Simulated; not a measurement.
**Run report: C₂H₇AsSi, nudged elastic band (part 2 of 2)**

C₂H₇AsSi; RKS B3LYP/def2-SVP. It belongs to a series of runs on one base structure; here: band between the two ends.

Geometry of the input (Å):
```
C  -1.1221  1.4024  -0.0736
As 0.3788  0.7599  1.0852
C  0.1518  -1.2541  0.7076
Si 1.4086  -0.6162  -0.5132
H  -2.0450  1.4113  0.5258
H  -0.9018  2.4305  -0.3972
H  -1.2781  0.7749  -0.9629
H  0.5037  -1.8702  1.5439
H  -0.8505  -1.5458  0.3725
H  2.8210  -1.0372  -0.3298
H  0.9990  -0.5126  -1.9376
```

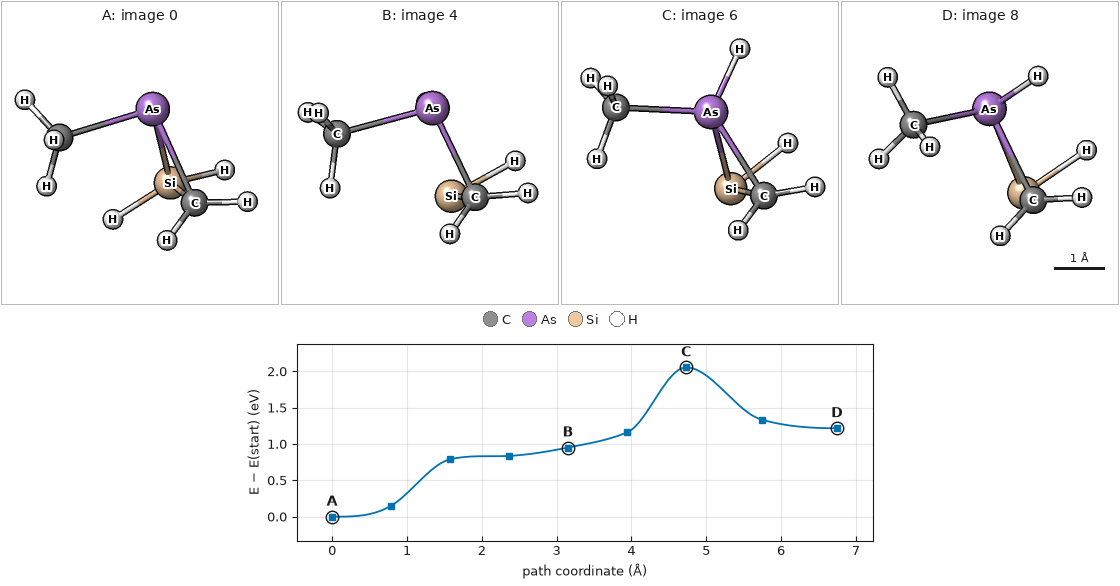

**Figure 1.** Images of the last band (counted from 0; ball-and-stick, seen at a tilt) above the energy along the path; the line is a cubic interpolation that uses the forces. The highest image is number 6, 2.055 eV above the start and 0.838 eV above the end (the climbing image); the end lies 1.217 eV above the start. The path is 6.75 Å long. The band converged in 26 iterations.

```
Total energy: -70894.65820449 eV, -2605.3306348898 hartree
Atom 0 at    -1.238489     1.379391    -0.424926 Å, force     0.011776    -0.006444    -0.003520 eV/Å
Atom 1 at     0.237177     0.407132     0.420789 Å, force     0.002766     0.003305     0.005102 eV/Å
Atom 2 at     0.328224    -1.574978     0.611396 Å, force     0.008993     0.000947     0.005831 eV/Å
Atom 3 at     1.149479    -1.314638    -1.132054 Å, force    -0.012001    -0.006914    -0.012820 eV/Å
Atom 4 at    -1.828165     1.928713     0.320912 Å, force    -0.000073    -0.001458    -0.000917 eV/Å
Atom 5 at    -0.826673     2.060778    -1.180798 Å, force    -0.004528     0.001699    -0.000923 eV/Å
Atom 6 at    -1.864315     0.628127    -0.925482 Å, force    -0.004622     0.002580     0.000612 eV/Å
Atom 7 at     0.834248    -1.845686     1.548734 Å, force    -0.000690    -0.000543    -0.000745 eV/Å
Atom 8 at    -0.721718    -1.901344     0.636185 Å, force     0.001225     0.001847    -0.005094 eV/Å
Atom 9 at     2.541556    -1.055103    -0.540364 Å, force    -0.002654     0.004667     0.009764 eV/Å
Atom 10 at     1.453874     1.230407     0.686208 Å, force    -0.000193     0.000314     0.002710 eV/Å
Dipole moment:    -0.413184     0.456263     0.409634 e Å
this run last wrote the band of iteration 26 to [file]; this run last wrote the band within `neb.f_tol` of iteration 23 to [file]
```

**The last band as extended XYZ (Å, eV, eV/Å)**
```
11
Properties=species:S:1:pos:R:3:forces:R:3 image=0 energy=-70896.71282
C    -1.1221    1.4024   -0.0736    0.0050   0.0087   0.0001
As    0.3788    0.7599    1.0852   -0.0073  -0.0089  -0.0072
C     0.1518   -1.2541    0.7076    0.0111   0.0022   0.0099
Si    1.4086   -0.6162   -0.5132   -0.0045  -0.0011   0.0001
H    -2.0450    1.4113    0.5258   -0.0011  -0.0014   0.0017
H    -0.9018    2.4305   -0.3972   -0.0034   0.0008  -0.0023
H    -1.2781    0.7749   -0.9629   -0.0003   0.0007   0.0001
H     0.5037   -1.8702    1.5439    0.0003  -0.0038  -0.0016
H    -0.8505   -1.5458    0.3725   -0.0013   0.0029  -0.0020
H     2.8210   -1.0372   -0.3298    0.0004  -0.0010   0.0006
H     0.9990   -0.5126   -1.9376    0.0011   0.0009   0.0005
11
Properties=species:S:1:pos:R:3:forces:R:3 image=1 energy=-70896.56108
C    -1.1063    1.3407   -0.0988    0.0086   0.0272   0.0531
As    0.3689    0.7105    1.1180   -0.1009   0.0400   0.1941
C     0.1177   -1.2759    0.6780    0.0076  -0.0679   0.0256
Si    1.3911   -0.6368   -0.5148    0.0650   0.4722   0.3013
H    -1.9399    1.6451    0.5515   -0.0477   0.0202  -0.0362
H    -0.7951    2.2063   -0.7021    0.0543   0.0119   0.0518
H    -1.4645    0.5477   -0.7738    0.0686   0.0162   0.0179
H     0.5529   -1.9027    1.4668   -0.0498  -0.0749  -0.0062
H    -0.8989   -1.5810    0.4129   -0.0105  -0.0322  -0.0611
H     2.7878   -1.0792   -0.3073    0.0519  -0.0520  -0.1086
H     1.0516   -0.0320   -1.8097   -0.0471  -0.3607  -0.4318
11
Properties=species:S:1:pos:R:3:forces:R:3 image=2 energy=-70895.92308
C    -1.1181    1.3280   -0.1267    0.0231   0.0103   0.0290
As    0.4417    0.6651    0.9347   -0.0208  -0.0054   0.0573
C     0.1230   -1.2291    0.6759   -0.0127  -0.0018   0.0023
Si    1.3539   -1.0647   -0.8064    0.0196   0.0549   0.0782
H    -1.9040    1.6299    0.5840   -0.0096  -0.0045  -0.0015
H    -0.8380    2.2038   -0.7302    0.0205   0.0104   0.0297
H    -1.5217    0.5475   -0.7888    0.0234   0.0130  -0.0011
H     0.5850   -1.8541    1.4509   -0.0195  -0.0260  -0.0049
H    -0.8969   -1.5474    0.4355   -0.0145  -0.0077  -0.0158
H     2.7311   -1.0339   -0.2110    0.0259   0.0561   0.0160
H     1.1091    0.2978   -1.3973   -0.0355  -0.0992  -0.1893
11
Properties=species:S:1:pos:R:3:forces:R:3 image=3 energy=-70895.87612
C    -1.1559    1.3150   -0.1759    0.0239  -0.0046  -0.0118
As    0.4820    0.6737    0.7577    0.0197   0.0401   0.0312
C     0.1883   -1.2598    0.6038    0.0419  -0.0109  -0.0312
Si    1.2955   -1.1567   -1.0046   -0.0127  -0.0415   0.0073
H    -1.8872    1.6268    0.5853   -0.0020  -0.0267   0.0203
H    -0.9060    2.1847   -0.8012   -0.0139   0.0105   0.0223
H    -1.5962    0.5269   -0.8027    0.0008   0.0083  -0.0187
H     0.6280   -1.8049    1.4485   -0.0202   0.0176  -0.0030
H    -0.8641   -1.5267    0.4495   -0.0140   0.0128  -0.0110
H     2.6308   -1.1977   -0.2595    0.0013   0.0190   0.0264
H     1.2498    0.5614   -0.7804   -0.0247  -0.0245  -0.0316
11
Properties=species:S:1:pos:R:3:forces:R:3 image=4 energy=-70895.76087
C    -1.1878    1.2916   -0.2421   -0.0004  -0.0053   0.0454
As    0.3404    0.6577    0.8790    0.0395   0.0068  -0.0188
C     0.2336   -1.3130    0.5902   -0.0360   0.0334   0.0222
Si    1.2059   -1.0848   -1.0645    0.0611   0.0611   0.0340
H    -1.8690    1.8704    0.3990   -0.0203  -0.0301   0.0181
H    -0.8054    1.9488   -1.0362   -0.0168   0.0023   0.0309
H    -1.7377    0.4591   -0.7026    0.0236  -0.0185   0.0141
H     0.7345   -1.8201    1.4261   -0.0404  -0.0108  -0.0119
H    -0.8149   -1.6289    0.5127   -0.0223   0.0386  -0.0419
H     2.5855   -1.2149   -0.4106    0.0204  -0.0039   0.0544
H     1.3801    0.7768   -0.3303   -0.0082  -0.0738  -0.1465
11
Properties=species:S:1:pos:R:3:forces:R:3 image=5 energy=-70895.55269
C    -1.2087    1.3149   -0.3585    0.0382  -0.0514   0.0582
As    0.1704    0.5973    0.9076   -0.0596   0.1234   0.3587
C     0.3099   -1.4084    0.5971   -0.0268   0.1079  -0.0463
Si    1.0966   -1.2711   -1.1239    0.0312   0.0812   0.0131
H    -1.8498    1.9620    0.2583   -0.0534  -0.0086  -0.0612
H    -0.7680    1.9165   -1.1656    0.0640  -0.0754   0.0380
H    -1.8252    0.5209   -0.8023    0.0493  -0.0555   0.0272
H     0.8820   -1.7747    1.4645   -0.0118   0.0074  -0.0812
H    -0.7226   -1.7852    0.6553   -0.0156   0.0525  -0.0757
H     2.5329   -1.1739   -0.5929    0.0232  -0.0451   0.0285
H     1.4479    1.0444    0.1809   -0.0386  -0.1365  -0.2593
11
Properties=species:S:1:pos:R:3:forces:R:3 image=6 energy=-70894.65794
C    -1.2385    1.3794   -0.4249    0.0118  -0.0064  -0.0035
As    0.2372    0.4071    0.4208    0.0028   0.0033   0.0051
C     0.3282   -1.5750    0.6114    0.0090   0.0009   0.0058
Si    1.1495   -1.3146   -1.1321   -0.0120  -0.0069  -0.0128
H    -1.8282    1.9287    0.3209   -0.0001  -0.0015  -0.0009
H    -0.8267    2.0608   -1.1808   -0.0045   0.0017  -0.0009
H    -1.8643    0.6281   -0.9255   -0.0046   0.0026   0.0006
H     0.8342   -1.8457    1.5487   -0.0007  -0.0005  -0.0007
H    -0.7217   -1.9013    0.6362    0.0012   0.0018  -0.0051
H     2.5416   -1.0551   -0.5404   -0.0027   0.0047   0.0098
H     1.4539    1.2304    0.6862   -0.0002   0.0003   0.0027
11
Properties=species:S:1:pos:R:3:forces:R:3 image=7 energy=-70895.37710
C    -1.2017    1.3736   -0.3659    0.0200  -0.0190   0.0157
As    0.5139    0.4634   -0.0711    0.0948   0.0483  -0.1887
C     0.2746   -1.4214    0.4964   -0.0090   0.0570  -0.0260
Si    1.2848   -1.5841   -1.1861    0.0427  -0.1225  -0.0002
H    -1.6913    1.7187    0.5545    0.0393  -0.0670   0.0616
H    -0.9927    2.2290   -1.0240   -0.0774   0.0399   0.0245
H    -1.8578    0.6732   -0.9013   -0.0114  -0.0053   0.0101
H     0.7295   -1.6563    1.4685   -0.0165   0.0945   0.0013
H    -0.7728   -1.7516    0.4586   -0.0085   0.0626  -0.0181
H     2.6265   -1.2581   -0.5195    0.0276  -0.0774   0.0030
H     1.1522    1.1564    1.1106   -0.1016  -0.0111   0.1167
11
Properties=species:S:1:pos:R:3:forces:R:3 image=8 energy=-70895.49569
C    -1.1925    1.3254   -0.3151    0.0017   0.0141  -0.0133
As    0.6450    0.6050   -0.2542   -0.0125   0.0030   0.0022
C     0.2884   -1.2853    0.4081    0.0041  -0.0003   0.0101
Si    1.2657   -1.7791   -1.1602    0.0050  -0.0056  -0.0036
H    -1.7137    1.1712    0.6391   -0.0008  -0.0003   0.0007
H    -1.1526    2.3989   -0.5527    0.0005  -0.0131   0.0044
H    -1.7313    0.8060   -1.1206    0.0004   0.0021   0.0043
H     0.6954   -1.4149    1.4197    0.0001   0.0004  -0.0035
H    -0.7938   -1.4771    0.3898    0.0050   0.0032  -0.0032
H     2.6429   -1.5694   -0.5156   -0.0050  -0.0005  -0.0004
H     1.1116    1.1620    1.0822    0.0014  -0.0029   0.0023
```

**Results in brief**

| quantity | value |
| --- | --- |
| outcome | converged |
| highest image above the start | 2.055 eV |
| highest image above the end | 0.838 eV |
| hardware | 2 threads of AMD EPYC (Zen 5), 16 GiB of memory available, shared host |
| wall time | 3.5 min (CPU time 6.7 min) |
| peak memory | 0.33 GiB |

**Notes**

Whether the highest image is a saddle point, and of what order, was not checked.
